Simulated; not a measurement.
**TaMoW: single-point calculation**

The run: single-point calculation of TaMoW (P4mm, 6 atoms in the cell). Method and program: DFT PBE, scalar-relativistic, plane waves, PAW, no spin polarisation.

The structure was made by a generator, so it may or may not be a known phase. Figures and captions count atoms from 1; the log counts them from 0 in places.

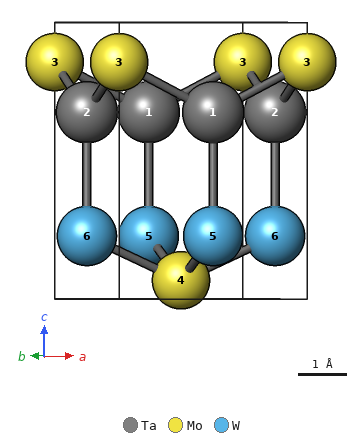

The input geometry (ball-and-stick view of the cell of the calculation, seen at an oblique angle; atoms are numbered from 1 in the order of the input).

**Summary**

- outcome: converged
- space group (tolerance 0.01 Å): P4mm (99)
- electrons treated: 82
- free energy: −50535.5860 eV
- Fermi energy: 19.686 eV
- gap on the k-point mesh: none (metallic)
- pressure: 38.20 GPa
- largest force (length of the vector): 7.463 eV/Å
- hardware: 1 thread of AMD EPYC (Zen 3), 64 GiB of memory available, shared host
- wall time: 6.4 s
- peak memory: 0.41 GiB

**Notes**

Spin–orbit coupling is left out, which matters for Ta and W. The cell is under a pressure of 38 GPa at this level, so it is not at its equilibrium volume.

**Input**
```yaml
crystal:
  lattice:
    - [4.20049437, 0.0, 0.0]
    - [0.0, 4.20049437, 0.0]
    - [0.0, 0.0, 5.84030968]
  atoms:
    - { symbol: Ta, position: [0.5, 0.0, 0.67561007] }
    - { symbol: Ta, position: [0.0, 0.5, 0.67561007] }
    - { symbol: Mo, position: [0.0, 0.0, 0.85704909] }
    - { symbol: Mo, position: [0.5, 0.5, 0.06792368] }
    - { symbol: W, position: [0.5, 0.0, 0.22809637] }
    - { symbol: W, position: [0.0, 0.5, 0.22809637] }
basis:
  ecutwfc: 420
kpoints:
  mp_grid: { grid: [4, 4, 4] }
hamiltonian:
  xc: pbe
scf:
  occupations: { method: gaussian, width: 0.1 }
  lower_state_search: "off"
output:
  forces: true
  stress: true
  eigenvalues: true
```

Command:
```bash
dft run input.yaml --threads 1 --pin off --max-ram 2560MiB --backend cpu --events-out ev --progress --plain --runs-dir out
```

**What the program printed**
```
Engine: dft, x86_64-unknown-linux-gnu
Pseudopotentials: kind: paw
Pseudopotential: Ta, paw, valence charge 13, recommended cutoff 420 eV (normal), Ta.paw
Pseudopotential: Mo, paw, valence charge 14, recommended cutoff 420 eV (normal), Mo.paw
Pseudopotential: W, paw, valence charge 14, recommended cutoff 420 eV (normal), W.paw
Functional definition: PBE
  parameter kappa = 0.804
  parameter beta = 0.06672455060314922
  exchange = pbe_x(kappa = kappa, mu = beta*pi^2/3)
  correlation = pbe_c(beta = beta)
Crystal: 6 atoms, lattice volume = 103.047 Å³
Basis set: ecut = 420 eV, 1959 PW (Γ), exchange–correlation on 60×60×80 points (8 copies of the dense FFT grid, shifted against one another)
Bands: 50, of which v1, the nominal top of the filled ones, is band 41 counted from 1 (40 counted from 0)
Symmetry: 8 space group operations
Space group: P4mm (ITA 99), of the structure as read, at distance tolerance 4.7e-5 Å
k-points: 18 of 64 (time reversal used)
Non-local potential: Ta, projectors of the file, l = 0: 3, l = 1: 2, l = 2: 2, l = 3: 1
Non-local potential: Mo, projectors of the file, l = 0: 3, l = 1: 2, l = 2: 2, l = 3: 1
Non-local potential: W, projectors of the file, l = 0: 3, l = 1: 2, l = 2: 2, l = 3: 1
PAW form: soft (Blöchl's): semilocal exchange-correlation on the pseudo side does not see the compensation charge
PAW one-centre angular grid: Ta, 590 points (default); XC on 64 Gauss nodes
PAW one-centre angular grid: Mo, 590 points (default); XC on 64 Gauss nodes
PAW one-centre angular grid: W, 590 points (default); XC on 64 Gauss nodes
Initial density: superposition of atomic densities (neutral atoms: chi_scale 0, normalization atom), corrected by the library's trained network
Initial wavefunctions: pseudopotential atomic-orbital guess
Functional: x = pbe(κ = 0.804, μ = 0.2195149727645171), c = pbe(β = 0.06672455060314922)
SCF iter   1: F=—  HF=-50535.607930 eV  |F-HF|=—  |Δ(HF+E_count)|=         —  Δρ=1.20e-2  dr2=1.16e-1  ethr=1.77e-3  ⟨swp⟩=5.5  Hψ=3504  notcnv=0
preconditioner: auto → Kerker (q_TF=auto, 2.626 Å⁻¹)  [metal: Δε(μ)=0.027 eV  Ē_g=4.570 eV  σ=0.100 eV  W_gap=0.15  n_scr=36 (ndim 8)  ℏωp=21.3 eV  f_vac=0.000  D(μ)=9.37/eV (n_scr^D=122)]
SCF iter   2: F=—  HF=-50535.593588 eV  |F-HF|=—  |Δ(HF+E_count)|=   1.43e-2  Δρ=6.78e-3  dr2=4.02e-2  ethr=1.41e-4  ⟨swp⟩=1.0  Hψ=1044  notcnv=0
SCF iter   3: F=—  HF=-50535.586356 eV  |F-HF|=—  |Δ(HF+E_count)|=   7.23e-3  Δρ=9.77e-4  dr2=2.03e-3  ethr=4.90e-5  ⟨swp⟩=2.0  Hψ=1076  notcnv=0
SCF iter   4: F=—  HF=-50535.586013 eV  |F-HF|=—  |Δ(HF+E_count)|=   3.43e-4  Δρ=2.54e-4  dr2=1.21e-4  ethr=2.47e-6  ⟨swp⟩=2.0  Hψ=1104  notcnv=0
SCF iter   5: F=—  HF=-50535.585998 eV  |F-HF|=—  |Δ(HF+E_count)|=   1.41e-5  Δρ=6.72e-5  dr2=5.38e-6  ethr=1.48e-7  ⟨swp⟩=2.0  Hψ=1167  notcnv=0
SCF iter   6: F=—  HF=-50535.585994 eV  |F-HF|=—  |Δ(HF+E_count)|=   4.05e-6  Δρ=1.64e-5  dr2=3.13e-7  ethr=6.56e-9  ⟨swp⟩=2.1  Hψ=1095  notcnv=0
SCF iter   7: F=-50535.585994 eV  HF=-50535.585994 eV  |F-HF|=1.90e-9  |Δ(HF+E_count)|=   1.20e-8  Δρ=4.18e-6  dr2=1.59e-8  ethr=1.22e-10  ⟨swp⟩=9.7  Hψ=3458  notcnv=0
SCF 1 converged in 7 iterations: F = -50535.585994 eV  dr2 = 1.59e-8
  greatest PAW one-centre occupation: 1.000 electrons in one spin orbital (limit 2), on the Ta atom at site 1 (counted from 0), in its partial waves of l = 0
SCF converged after 7 iterations
Free energy (F): -50535.585994 eV
Harris-Foulkes:  -50535.585994 eV  (|F-HF|=1.90e-9)
Internal energy: -50535.536868 eV  (E = F + TS)
E sigma→0 (E₀):  -50535.561431 eV
Entropy (-TS):   -0.049127 eV (-8.188 meV/atom)
Fermi energy:    19.686260 eV
--- Per-component energies (eV) ---
  E_band       = -571.104089
  E_kinetic    = 2550.371845
  E_local      = -4990.334637  (includes V_loc(G=0)·N_el)
  E_nonlocal   = 337.689510
  E_hartree    = 1828.656728
  E_xc         = -1343.394741
  E_vxc        = -1351.487539  (∫ρ·V_xc dr)
  E_paw        = -40329.639065  (= ΣΔE_a)
  E_vpaw       = -774.658797  (= ΣTr[D̂ρ^β])
  E_aug_tail   = 0.000282  (compensation charges beyond the density's cutoff)
  E_ewald      = -8588.886789
  E_smearing   = -0.049127  (= −TS)
  E_closure    = 0.000000  (closes the sum)
  Σ components = -50535.585994   (vs F -50535.585994, Δ=0.00e0)
--- Forces (eV/Å), atoms counted from 1 ---
  atom   1  Ta    -0.00000000     0.00000000    -2.19486991
  atom   2  Ta    -0.00000000    -0.00000000    -2.19486991
  atom   3  Mo     0.00000000    -0.00000000     7.39908806
  atom   4  Mo    -0.00000000     0.00000000    -7.46331485
  atom   5  W      0.00000000     0.00000000     2.22697991
  atom   6  W      0.00000000    -0.00000000     2.22697991
  max |Σ_I F_I| component: 6.81e-6 eV/Å
--- Stress (GPa, compression-positive) ---
       45.157548      -0.000000       0.000000
       -0.000000      45.157548      -0.000000
        0.000000      -0.000000      24.289751
  P = ⅓ Tr σ = 38.2016 GPa (382.016 kbar)
--- Band table (eV; the first three rows and the last of 18) ---
  k-point 0: bands = ["-53.9009", "-53.8485", "-47.8479", "-47.7667", "-40.7887", "-40.5847", "-19.0376", "-19.0376", "-18.2843", "-18.2139", "-18.1130", "-18.1130", "-16.1782", "-16.1782", "-15.0156", "-14.9364", "-14.5496", "-14.5496", "-14.3582", "-14.3582", "-14.3206", "-14.2803", "-13.3597", "-13.3597", "11.9655", "13.9960", "14.8571", "15.0861", "15.6443", "15.7491", "16.1431", "16.7266", "16.7266", "17.7560", "17.8357", "18.3124", "18.3124", "18.7713", "19.4005", "19.4005", "19.6175", "20.0083", "20.2701", "20.2701", "21.4990", "21.7753", "22.5448", "22.5448", "22.8101", "22.8101"]
  k-point 1: bands = ["-53.9008", "-53.8485", "-47.8480", "-47.7668", "-40.7886", "-40.5847", "-19.0372", "-19.0372", "-18.2782", "-18.2056", "-18.1124", "-18.1124", "-16.1807", "-16.1807", "-15.0053", "-14.9329", "-14.5576", "-14.5576", "-14.3495", "-14.3495", "-14.3352", "-14.3074", "-13.3586", "-13.3586", "12.3825", "14.0755", "14.7494", "15.2334", "15.5910", "15.7477", "16.1986", "16.9420", "16.9420", "17.4131", "17.7625", "18.1763", "18.1763", "18.6170", "19.3539", "19.3539", "19.5828", "19.9193", "20.4269", "20.4269", "21.2981", "21.2981", "21.8043", "21.8111", "22.5787", "23.1671"]
  k-point 2: bands = ["-53.9008", "-53.8485", "-47.8480", "-47.7668", "-40.7886", "-40.5847", "-19.0368", "-19.0368", "-18.2720", "-18.1973", "-18.1119", "-18.1119", "-16.1832", "-16.1832", "-14.9954", "-14.9279", "-14.5650", "-14.5650", "-14.3498", "-14.3414", "-14.3414", "-14.3358", "-13.3576", "-13.3576", "13.2974", "13.6978", "14.1712", "15.4211", "15.7026", "16.1458", "16.5891", "16.7882", "17.2861", "17.2861", "17.7707", "17.9215", "17.9215", "18.2114", "19.2531", "19.2531", "19.5091", "19.8586", "20.3793", "20.3793", "21.2149", "21.2149", "21.4491", "21.8063", "22.2380", "22.5646"]
  k-point 17: bands = ["-53.8724", "-53.8724", "-47.8020", "-47.8020", "-40.8210", "-40.6191", "-18.8225", "-18.4364", "-18.4004", "-18.4004", "-18.2026", "-17.9620", "-15.9039", "-15.5759", "-15.5759", "-14.9930", "-14.9930", "-14.8247", "-14.5429", "-14.2964", "-14.1234", "-13.7975", "-13.7975", "-13.6821", "14.6782", "14.6782", "15.1240", "15.1391", "15.3054", "15.3054", "15.3664", "15.7251", "16.6816", "16.9591", "16.9591", "17.3450", "18.6021", "18.6021", "19.1759", "19.4132", "19.7471", "19.7471", "20.4887", "20.4887", "21.2153", "21.5467", "21.7774", "22.2444", "22.9134", "23.2595"]
```

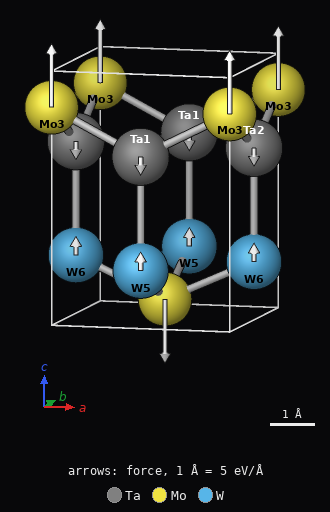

Forces on the atoms as white arrows (ball-and-stick view of the cell of the calculation, seen slightly off an axis; atoms are numbered from 1 in the order of the input). The largest act on Mo4 (7.46 eV/Å); Mo3 (7.40 eV/Å). The geometry is not a stationary point of this energy.
